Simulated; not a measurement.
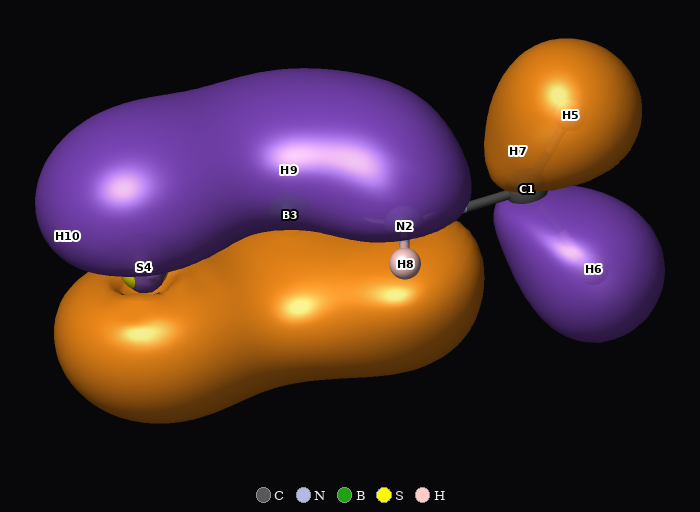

The picture shows: CH6BNS. The HOMO−1 at ±0.08 Å⁻³ᐟ² (orange and purple are the two phases), seen at an oblique angle.

Level of theory: RKS PBE0-D4/def2-SVP.

The calculation's input:

```
crystal:
  periodic: [false, false, false]
  atoms:
    - { symbol: C, position_ang: [-1.0259, 0.4537, -0.4151] }
    - { symbol: "N", position_ang: [-0.7015, -0.3995, 0.6657] }
    - { symbol: B, position_ang: [0.7797, -0.3425, 0.8903] }
    - { symbol: S, position_ang: [2.0934, -0.9619, -0.4051] }
    - { symbol: H, position_ang: [-0.6014, 0.1778, -1.4031] }
    - { symbol: H, position_ang: [-2.1766, 0.484, -0.5597] }
    - { symbol: H, position_ang: [0.16121, 0.36246, 0.19073] }
    - { symbol: H, position_ang: [-0.8975, -1.3579, 0.3777] }
    - { symbol: H, position_ang: [1.23, 0.0372, 1.9907] }
    - { symbol: H, position_ang: [2.146, 0.3077, -0.9516] }
basis:
  gaussian: { orbitals: def2-SVP }
hamiltonian:
  xc: pbe0
  dispersion: d4
relax:
  f_tol: 0.02
  max_steps: 50
output:
  orbitals: {}
```

Launched as:

```sh
dft run input.yaml --threads 2 --pin off --max-ram 3072MiB --backend cpu --events-out ev --progress --plain --runs-dir out
```

The fields are those of the run's last geometry, not of the input's.

Where does this orbital lie, and at what energy?

Answer. By Hirshfeld shares it lies mainly on N2 (about 30 %), S4 (about 30 %), B3 (about 20 %) and C1 (about 10 %). Its energy is −8.41 eV.

The PBE0-D4/def2-SVP relaxation behind this (10 atoms in its input) took 25 s of wall time on 2 threads of Intel Xeon Platinum 8559C (Emerald Rapids), with a peak memory of 0.21 GiB. The host was shared, so the time is rough. The program was a development build.
